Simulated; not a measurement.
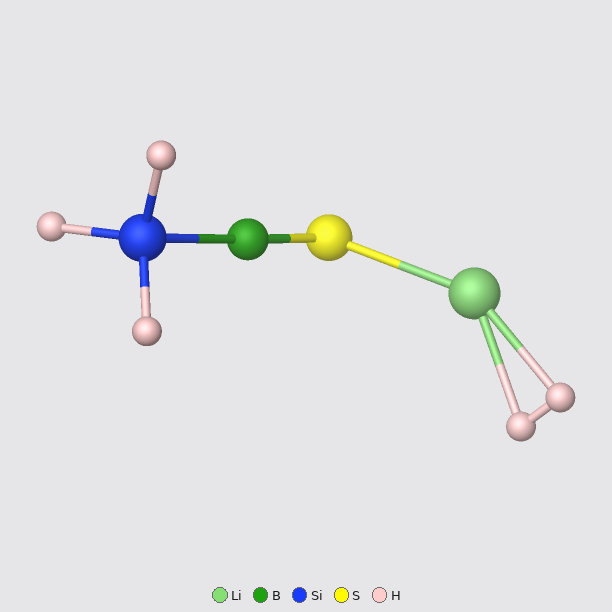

Starting geometry of the run.

Input file:

```yaml
crystal:
  periodic: [false, false, false]
  atoms:
    - {symbol: Li, position_ang: [-2.595395, -0.173403, 0.816712]}
    - {symbol: B, position_ang: [0.666056, -0.528127, 0.653480]}
    - {symbol: Si, position_ang: [2.274852, 0.301021, -0.212580]}
    - {symbol: S, position_ang: [-0.589261, -1.287957, 1.416566]}
    - {symbol: H, position_ang: [3.393722, -0.685887, -0.050590]}
    - {symbol: H, position_ang: [2.543658, 1.591684, 0.502408]}
    - {symbol: H, position_ang: [1.924278, 0.524836, -1.654669]}
    - {symbol: H, position_ang: [-4.064024, 0.309273, -0.497782]}
    - {symbol: H, position_ang: [-3.733586, -0.298280, -0.841620]}
basis:
  gaussian: {orbitals: def2-TZVP}
total_charge: 1
hamiltonian: {xc: pbe0, dispersion: d4}
relax: {f_tol: 0.005, max_steps: 200}
```

It was started with:

```sh
dft run in.yaml --threads 2 --pin off --events-out ev --progress --plain --max-ram 4352MiB
```

Output (its end):

```
mean field -19661.54876827 eV, -722.5485901574 hartree, gradient 2.0e-5 eV, S^2 0.000000; 1 other end points of the search recorded, 0 dependent functions left out
the calculation of the forces begins
reference -19661.54881138 eV, -722.5485917418 hartree; 21, 21 occupied and 128, 128 virtual orbitals, 1057 factors
Total energy: -19661.67792044 eV, -722.5533364122 hartree
Atom 0 at    -2.322713    -0.056683    -0.215275 Å, force     0.000110    -0.000250    -0.000045 eV/Å
Atom 1 at     0.674585    -0.325836     0.620391 Å, force    -0.000123     0.000222     0.000094 eV/Å
Atom 2 at     2.427274     0.300149    -0.121171 Å, force    -0.000308    -0.000288     0.000193 eV/Å
Atom 3 at    -0.716347    -0.871454     1.280184 Å, force     0.000087     0.000348    -0.000109 eV/Å
Atom 4 at     3.283036    -0.901598    -0.235730 Å, force    -0.000057    -0.000085    -0.000354 eV/Å
Atom 5 at     2.952117     1.303616     0.831350 Å, force     0.000116    -0.000105     0.000054 eV/Å
Atom 6 at     2.112212     0.893570    -1.442726 Å, force     0.000120     0.000261     0.000144 eV/Å
Atom 7 at    -4.317851    -0.034789    -0.564307 Å, force     0.000115    -0.000519    -0.000227 eV/Å
Atom 8 at    -4.272013    -0.553815    -0.020793 Å, force    -0.000061     0.000416     0.000251 eV/Å
Dipole moment:    -1.652168     0.316317    -0.724061 e Å
```

The PBE0-D4/def2-TZVP run behind this (9 atoms in its input) took 2.2 min on 2 threads of Arm Neoverse V2. The host was shared, so the time is rough. The program was a development build.
